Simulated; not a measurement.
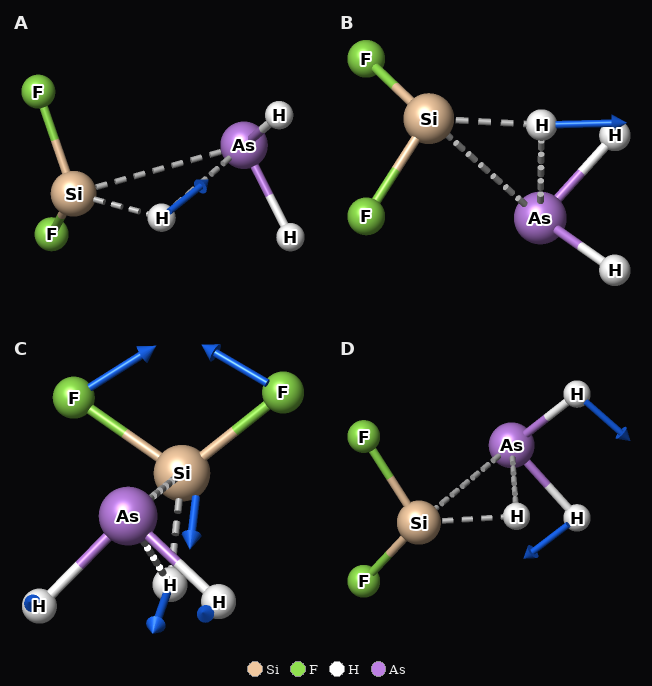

4 normal modes of one molecule or complex, as arrows. Broken sticks mark bonds that form or break. Harmonic vibrations computed with RKS PBE0-D4/def2-TZVP at a stationary point of the same level. It is a saddle point of order 1.

Match the panels to the wavenumbers 953i cm⁻¹, 101 cm⁻¹, 306 cm⁻¹, 2100 cm⁻¹.

Answer. A: 953i cm⁻¹
B: 2100 cm⁻¹
C: 306 cm⁻¹
D: 101 cm⁻¹

Timing: the PBE0-D4/def2-TZVP vibrational analysis behind this (7 atoms in its input) took 80 s on 4 threads (processor not recorded). The program was a development build.
